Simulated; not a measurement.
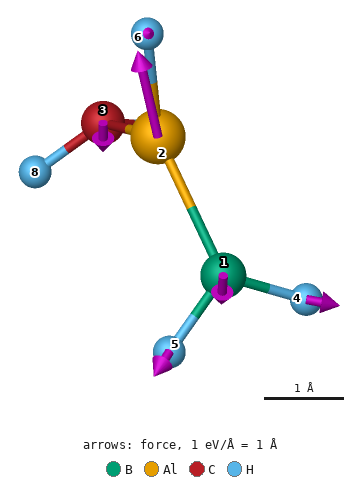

Starting geometry of CH₅AlB (charge −1) with the computed forces as purple arrows. Style: ball-and-stick. Shown from a free direction.

The run was meant to prepare an end point of a later path (inversion) calculation, from a guessed geometry; whether the relaxed structure still is that end point isn't judged here.

Method: RKS PBE/def2-TZVP. (no spin polarisation; force threshold 0.015 eV/Å; at most 40 steps)

Question: Is this structure relaxed? If not, where do the atoms go?

Answer: It isn't relaxed: the largest force vector, on the Al atom, is 1.22 eV/Å. The final displacements have little in common with the starting forces (cosine between the two patterns 0.22). The C atom moves most after the best rigid fit: 1.09 Å. By element the largest moves are C 1.09 Å, H 1.03 Å, B 0.98 Å, Al 0.90 Å. Near-neighbour distances that change, for instance: B–C 3.317 → 1.488 Å, Al–C 1.896 → 2.345 Å, Al–B 2.013 → 2.388 Å, Al–H 1.651 → 1.689 Å. New bonds form: B–C (3.32 → 1.49 Å). Bond angles that change, for instance: B–Al–C 116.1° → 36.6°, C–Al–H 116.8° → 80.2°, Al–B–H 120.0° → 102.0°. The energy falls by 46.0 kcal/mol in 15 accepted moves (18 points after the start). Largest force component: 0.86 eV/Å at the start, 0.0046 eV/Å at the end. The line search rejected the trial steps at points 7, 14, 16 of the run, counted from 0.

Limits of the set-up: the basis has no diffuse functions, which an anion needs.

Time and hardware: the PBE/def2-TZVP relaxation behind this (8 atoms in its input) took 30 s of wall time on 2 threads of Arm Neoverse V2, with a peak memory of 0.2 GiB. The command was `dft run input.yaml --threads 2 --pin off --max-ram 3072MiB --backend cpu --events-out ev --progress --plain --runs-dir out`. The host was shared, and the program was a development build.
